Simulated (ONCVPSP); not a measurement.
Pseudopotential generation, with input and output: Hf

System: hafnium (Hf, Z = 72), core [Xe] 4f14, reference valence 5d2 6s2, valence charge 4.
Method: ONCV potential, LDA (Perdew-Wang 92), scalar-relativistic, made with ONCVPSP 4.0.1.

Input:
```
# ATOM AND REFERENCE CONFIGURATION
# atsym  z   nc   nv     iexc    psfile
  Hf 72.00   12    2  -001012      upf
#
#   n    l    f
    1    0    2.00
    2    0    2.00
    2    1    6.00
    3    0    2.00
    3    1    6.00
    3    2   10.00
    4    0    2.00
    4    1    6.00
    4    2   10.00
    4    3   14.00
    5    0    2.00
    5    1    6.00
    5    2    2.00
    6    0    2.00
#
# PSEUDOPOTENTIAL AND OPTIMIZATION
# lmax
    2
#
#   l,   rc,      ep,       ncon, nbas, qcut
    0    2.80    0.00    3    7    2.80
    1    2.10    0.07    4    7    3.90
    2    2.45    0.00    4    8    7.10
#
# LOCAL POTENTIAL
# lloc, lpopt,  rc(5),   dvloc0
    4    5    1.35    1.00
#
# VANDERBILT-KLEINMAN-BYLANDER PROJECTORs
# l, nproj, debl
    0    2    3.90
    1    2    2.30
    2    2    0.30
#
# MODEL CORE CHARGE
# icmod, fcfact, rcfact
    3    5.50    1.40
#
# LOG DERIVATIVE ANALYSIS
# epsh1, epsh2, depsh
   -2.00    5.00    0.02
#
# OUTPUT GRID
# rlmax, drl
    6.00    0.01
#
# TEST CONFIGURATIONS
# ncnf
    4
# nvcnf
#   n    l    f
    2
    5    2    2.00
    6    0    1.00
#
    2
    5    2    2.00
    6    0    0.00
#
    2
    5    2    1.00
    6    0    0.00
#
    3
    5    2    2.00
    6    0    1.00
    6    1    1.00
#
```

Command:
```bash
oncvpsp.x < Hf.dat > Hf.out
```

The program's output (extracts):
```
ONCVPSP  (Optimized Norm-Conservinng Vanderbilt PSeudopotential)
scalar-relativistic version 4.0.1

#   n    l    f        energy (Ha)
    1    0    2.00    -2.3972387E+03
    2    0    2.00    -4.1001500E+02
    2    1    6.00    -3.6015364E+02
    3    0    2.00    -9.3402521E+01
    3    1    6.00    -7.8509237E+01
    3    2   10.00    -6.0851989E+01
    4    0    2.00    -1.8792582E+01
    4    1    6.00    -1.3904277E+01
    4    2   10.00    -7.5874576E+00
    4    3   14.00    -6.2598151E-01
    5    0    2.00    -2.4686265E+00
    5    1    6.00    -1.3125110E+00
    5    2    2.00    -1.0547595E-01
    6    0    2.00    -1.9335534E-01

Reference configufation results
  iterations    33
  all-electron total energy (Ha)   -1.50692003D+04

Begin loop to  construct optimized pseudo wave functions
and semi-local pseudopoentials for all angular momenta

   Wellstate for l =  0  n =  9
     eigenvalue =   3.7066
     asymptotic potential =   4.2066
     half-point radius =  4.4964

Calculating optimized projector #   1

 for l=   0

    Fraction of norm inside rc  0.335056
    Optimizing pswf for qcut=   2.81 a_B^-1,  ecut=   3.94 Ha
    Residual kinetic energy error=  4.91D-05 Ha
 ERROR pspot:  first pseudo wave function has node,          program will stop
 ERROR pspot: try changing psp parameters for this l
```

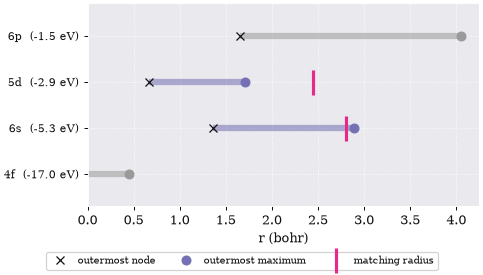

Figure 1. Outer shells of the all-electron reference atom: each bar runs from the outermost node (or the nucleus) to the outermost maximum of u(r); the tick is the radius chosen for the pseudo-wave. Shells without a tick have no pseudo-wave of their own. Levels, nodes and maxima are from ld1.x, scalar-relativistic.

- Radii against the shells: 6s: 2.80 bohr, between node and maximum; 5d: 2.45 bohr, outside the maximum.

Outcome:

- outcome: ended with an error
- hardware: 1 CPU thread, shared host
- wall time: 0.59 s

What went wrong:

The generator stopped with the message “ERROR pspot: first pseudo wave function has node, program will stop”. In words: the optimised pseudo-wave of the first projector has a node, so the radial equation cannot be inverted for a potential. It was at work on the s channel when it stopped.
